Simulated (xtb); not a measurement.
**Run report: SiPNH4S, geometry relaxation (part 1 of 4)**

SiPNH4S, computed with GFN1-xTB (xtb 6.7.1).

The geometry comes from this level: GFN2-xTB.

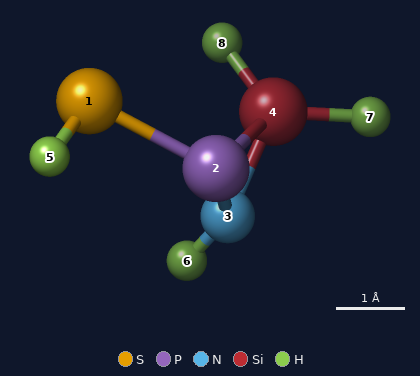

*The structure as given in the input (ball-and-stick view, seen at a tilt; atoms are numbered from 1 in the order of the input).*

The input (geom.xyz)
```
8

S     -1.48927     1.28944    -0.87587
P      0.56994     0.76371    -0.77881
N      0.79747     0.12648     0.83344
Si     0.32734    -1.31242     0.02452
H     -1.27132     2.59920    -0.94247
H      0.63339     0.58978     1.71081
H      1.45153    -2.21178    -0.14085
H     -1.01908    -1.84440     0.16923
```

File .CHRG
```
0
```

File .UHF
```
0
```

Command:
```bash
xtb geom.xyz --opt vtight --gfn 1 > geom.out 2> xtb.err
```

Output
```
* xtb version 6.7.1
   ID    Z sym.   atoms
    1   16 S      1
    2   15 P      2
    3    7 N      3
    4   14 Si     4
    5    1 H      5-8

           -------------------------------------------------
          |                Calculation Setup                |
           -------------------------------------------------

          program call               : xtb geom.xyz --opt vtight --gfn 1
          coordinate file            : geom.xyz
          omp threads                :                     1

           -------------------------------------------------
          |                 G F N 1 - x T B                 |
           -------------------------------------------------

      * Hamiltonian:
        H0-scaling (s, p, d)           1.850000    2.250000    2.000000
        zeta-weighting                 0.000000
      * Dispersion:
        s8                             2.400000
        a1                             0.630000
        a2                             5.000000
        s9                             0.000000
      * Repulsion:
        kExp                           1.500000
        rExp                           1.000000
      * Coulomb:
        alpha                          2.000000
        third order                    atomic
        anisotropic                    false
      * Halogen bond correction:
        rad-scale                      1.300000
        damping                        0.440000

          ...................................................
          :                      SETUP                      :
          :.................................................:
          :  # basis functions                  42          :
          :  # atomic orbitals                  39          :
          :  # shells                           19          :
          :  # electrons                        24          :
          :  # halogen bonds                     0          :
          :  max. iterations                   250          :
          :  Hamiltonian                  GFN1-xTB          :
          :  restarted?                      false          :
          :  GBSA solvation                  false          :
          :  PC potential                    false          :
          :  electronic temp.          300.0000000     K    :
          :  accuracy                    1.0000000          :
          :  -> integral cutoff          0.2500000E+02      :
          :  -> integral neglect         0.1000000E-07      :
          :  -> SCF convergence          0.1000000E-05 Eh   :
          :  -> wf. convergence          0.2000000E-04 e    :
          :  Broyden damping             0.4000000          :
          :  net charge                          0          :
          :  unpaired electrons                  0          :
          ...................................................

 iter      E             dE          RMSdq      gap      omega  full diag
   1    -13.6336545 -0.136337E+02  0.536E+00    3.47       0.0  T
   2    -13.6359881 -0.233358E-02  0.316E+00    3.58       1.0  T
   3    -13.5237845  0.112204E+00  0.241E+00    3.28       1.0  T
   4    -13.6406009 -0.116816E+00  0.226E-01    3.54       1.0  T
   5    -13.6407276 -0.126712E-03  0.108E-01    3.55       1.0  T
   6    -13.6408534 -0.125720E-03  0.190E-02    3.55       1.9  T
   7    -13.6408573 -0.394241E-05  0.444E-03    3.55       8.0  T
   8    -13.6408575 -0.171082E-06  0.163E-03    3.55      21.6  T
   9    -13.6408575 -0.131162E-08  0.131E-03    3.55      26.9  T
  10    -13.6408575 -0.228180E-07  0.142E-04    3.55     249.2  T
  11    -13.6408575 -0.139618E-09  0.421E-05    3.55     839.2  T

   *** convergence criteria satisfied after 11 iterations ***

         #    Occupation            Energy/Eh            Energy/eV
      -------------------------------------------------------------
         1        2.0000           -0.8466456             -23.0384
       ...           ...                  ...                  ...
         6        2.0000           -0.5110394             -13.9061
         7        2.0000           -0.4743696             -12.9083
         8        2.0000           -0.4605571             -12.5324
         9        2.0000           -0.4447375             -12.1019
        10        2.0000           -0.4099009             -11.1540
        11        2.0000           -0.4000623             -10.8862
        12        2.0000           -0.3617204              -9.8429 (HOMO)
        13                         -0.2313990              -6.2967 (LUMO)
        14                         -0.2087669              -5.6808
        15                         -0.1824469              -4.9646
        16                         -0.1692328              -4.6051
        17                         -0.1384421              -3.7672
       ...                                ...                  ...
        39                          1.5399442              41.9040
      -------------------------------------------------------------
                  HL-Gap            0.1303215 Eh            3.5462 eV
             Fermi-level           -0.2965597 Eh           -8.0698 eV

 SCC (total)                   0 d,  0 h,  0 min,  0.020 sec
 SCC setup                      ...        0 min,  0.000 sec (  0.688%)
 Dispersion                     ...        0 min,  0.000 sec (  0.251%)
 classical contributions        ...        0 min,  0.000 sec (  0.103%)
 integral evaluation            ...        0 min,  0.005 sec ( 23.886%)
 iterations                     ...        0 min,  0.006 sec ( 31.186%)
 molecular gradient             ...        0 min,  0.009 sec ( 42.298%)
 printout                       ...        0 min,  0.000 sec (  1.513%)

         :::::::::::::::::::::::::::::::::::::::::::::::::::::
         ::                     SUMMARY                     ::
         :::::::::::::::::::::::::::::::::::::::::::::::::::::
         :: total energy             -13.556312896661 Eh    ::
         :: gradient norm              0.062540323147 Eh/a0 ::
         :: HOMO-LUMO gap              3.546227935821 eV    ::
         ::.................................................::
         :: SCC energy               -13.640857488704 Eh    ::
         :: -> electrostatic           0.021432931884 Eh    ::
         :: repulsion energy           0.087986049511 Eh    ::
         :: dispersion energy         -0.003441457469 Eh    ::
         :: halogen bond corr.         0.000000000000 Eh    ::
         :: add. restraining           0.000000000000 Eh    ::
         :: total charge              -0.000000000000 e     ::
         :::::::::::::::::::::::::::::::::::::::::::::::::::::

      -----------------------------------------------------------
     |                   =====================                   |
     |                        A N C O P T                        |
     |                   =====================                   |
     |               Approximate Normal Coordinate               |
     |                Rational Function Optimizer                |
      -----------------------------------------------------------
      -----------------------------------------------------------
     |                   =====================                   |
     |                        A N C O P T                        |
     |                   =====================                   |
     |               Approximate Normal Coordinate               |
     |                Rational Function Optimizer                |
      -----------------------------------------------------------

          ...................................................
          :                      SETUP                      :
          :.................................................:
          :   optimization level         verytight          :
          :   max. optcycles                   200          :
          :   ANC micro-cycles                  20          :
          :   degrees of freedom                18          :
          :.................................................:
          :   RF solver                   davidson          :
          :   write xtbopt.log                true          :
          :   linear?                        false          :
          :   energy convergence         0.1000000E-06 Eh   :
          :   grad. convergence          0.2000000E-03 Eh/α :
          :   maxmium RF displ.          1.0000000          :
          :   Hlow (freq-cutoff)         0.1000000E-01      :
          :   Hmax (freq-cutoff)         5.0000000          :
          :   S6 in model hess.         20.0000000          :
          ...................................................

generating ANC from exact Hessian ...
Using Lindh-Hessian (1995)
 Shifting diagonal of input Hessian by    1.0270139597415202E-002
 Lowest  eigenvalues of input Hessian
    0.010000    0.000000    0.000000    0.000000    0.000000    0.000000
    0.000000    0.011038    0.013814    0.015301    0.021091    0.026575
    0.040660    0.047025    0.146866    0.162352    0.221068    0.235320
 Highest eigenvalues
    0.332393    0.672431    0.719547    0.840107    1.093829    1.692972

........................................................................
.............................. CYCLE    1 ..............................
........................................................................

 iter      E             dE          RMSdq      gap      omega  full diag
   1    -13.6408575 -0.136409E+02  0.632E-06    3.55       0.0  T
   2    -13.6408575  0.648370E-12  0.761E-06    3.55    4644.2  T
   3    -13.6408575 -0.105338E-11  0.202E-06    3.55   17541.4  T
     SCC iter.                  ...        0 min,  0.002 sec
     gradient                   ...        0 min,  0.009 sec
 * total energy  :   -13.5563129 Eh     change       -0.1635492E-10 Eh
   gradient norm :     0.0625318 Eh/α   predicted     0.0000000E+00 (-100.00%)
   displ. norm   :     0.3482084 α      lambda       -0.1068984E-01
   maximum displ.:     0.2135684 α      in ANC's #6, #4, #10, ...

........................................................................
.............................. CYCLE    2 ..............................
........................................................................

 iter      E             dE          RMSdq      gap      omega  full diag
   1    -13.6483470 -0.136483E+02  0.315E-01    3.64       0.0  T
   2    -13.6473235  0.102355E-02  0.313E-01    3.67       1.0  T
   3    -13.6492853 -0.196176E-02  0.169E-01    3.66       1.0  T
   4    -13.6496992 -0.413976E-03  0.549E-02    3.66       1.0  T
   5    -13.6497208 -0.216059E-04  0.168E-02    3.66       2.1  T
   6    -13.6497239 -0.310652E-05  0.601E-04    3.66      58.8  T
   7    -13.6497239  0.220565E-08  0.543E-04    3.66      65.1  T
   8    -13.6497239 -0.370351E-08  0.120E-04    3.66     294.9  T
   9    -13.6497239 -0.139968E-09  0.141E-05    3.66    2504.3  T
     SCC iter.                  ...        0 min,  0.005 sec
     gradient                   ...        0 min,  0.008 sec
 * total energy  :   -13.5627858 Eh     change       -0.6472860E-02 Eh
   gradient norm :     0.0386018 Eh/α   predicted    -0.5992998E-02 (  -7.41%)
   displ. norm   :     0.2543057 α      lambda       -0.3562241E-02
   maximum displ.:     0.1378927 α      in ANC's #3, #1, #8, ...

........................................................................
.............................. CYCLE    3 ..............................
........................................................................

 iter      E             dE          RMSdq      gap      omega  full diag
   1    -13.6493138 -0.136493E+02  0.116E-01    3.67       0.0  T
   2    -13.6493760 -0.622273E-04  0.757E-02    3.67       1.0  T
   3    -13.6493838 -0.779093E-05  0.488E-02    3.67       1.0  T
   4    -13.6494099 -0.260877E-04  0.376E-02    3.67       1.0  T
   5    -13.6494301 -0.202071E-04  0.669E-03    3.67       5.3  T
   6    -13.6494305 -0.417636E-06  0.950E-04    3.67      37.2  T
   7    -13.6494305 -0.939691E-08  0.170E-04    3.67     207.7  T
   8    -13.6494305 -0.146830E-09  0.742E-05    3.67     476.3  T
     SCC iter.                  ...        0 min,  0.004 sec
     gradient                   ...        0 min,  0.009 sec
 * total energy  :   -13.5652192 Eh     change       -0.2433480E-02 Eh
   gradient norm :     0.0218670 Eh/α   predicted    -0.1896306E-02 ( -22.07%)
   displ. norm   :     0.2088698 α      lambda       -0.2151695E-02
   maximum displ.:     0.1041407 α      in ANC's #6, #10, #3, ...

........................................................................
.............................. CYCLE    4 ..............................
........................................................................

 iter      E             dE          RMSdq      gap      omega  full diag
   1    -13.6516285 -0.136516E+02  0.133E-01    3.79       0.0  T
   2    -13.6516372 -0.874379E-05  0.776E-02    3.79       1.0  T
   3    -13.6515935  0.437282E-04  0.857E-02    3.79       1.0  T
   4    -13.6516930 -0.994783E-04  0.232E-02    3.79       1.5  T
   5    -13.6517001 -0.708271E-05  0.393E-03    3.79       9.0  T
   6    -13.6517001 -0.196602E-08  0.104E-03    3.79      34.0  T
   7    -13.6517001 -0.750584E-08  0.542E-04    3.79      65.2  T
   8    -13.6517001 -0.354232E-08  0.581E-05    3.79     609.0  T
   9    -13.6517001 -0.249347E-10  0.179E-05    3.79    1976.4  T
     SCC iter.                  ...        0 min,  0.004 sec
     gradient                   ...        0 min,  0.008 sec
 * total energy  :   -13.5665030 Eh     change       -0.1283801E-02 Eh
   gradient norm :     0.0168057 Eh/α   predicted    -0.1122784E-02 ( -12.54%)
   displ. norm   :     0.1918544 α      lambda       -0.1234227E-02
   maximum displ.:     0.1149319 α      in ANC's #4, #3, #7, ...

........................................................................
.............................. CYCLE    5 ..............................
........................................................................

 iter      E             dE          RMSdq      gap      omega  full diag
   1    -13.6515787 -0.136516E+02  0.127E-01    3.82       0.0  T
   2    -13.6516093 -0.306236E-04  0.714E-02    3.82       1.0  T
   3    -13.6516036  0.566261E-05  0.736E-02    3.82       1.0  T
   4    -13.6516841 -0.804349E-04  0.195E-02    3.82       1.8  T
   5    -13.6516857 -0.164583E-05  0.323E-03    3.82      10.9  T
   6    -13.6516857 -0.284315E-07  0.492E-04    3.82      71.8  T
   7    -13.6516857 -0.872850E-09  0.160E-04    3.82     221.2  T
   8    -13.6516857 -0.207821E-09  0.411E-05    3.82     860.1  T
     SCC iter.                  ...        0 min,  0.004 sec
     gradient                   ...        0 min,  0.008 sec
 * total energy  :   -13.5670395 Eh     change       -0.5365121E-03 Eh
   gradient norm :     0.0136765 Eh/α   predicted    -0.6398282E-03 (  19.26%)
   displ. norm   :     0.0936348 α      lambda       -0.5742260E-03
   maximum displ.:     0.0457679 α      in ANC's #4, #6, #8, ...

........................................................................
.............................. CYCLE    6 ..............................
........................................................................
```

The xtb run behind this (8 atoms in its input) took 0.38 s on one thread of Intel Xeon at 2.7 GHz. The host was shared with other jobs.
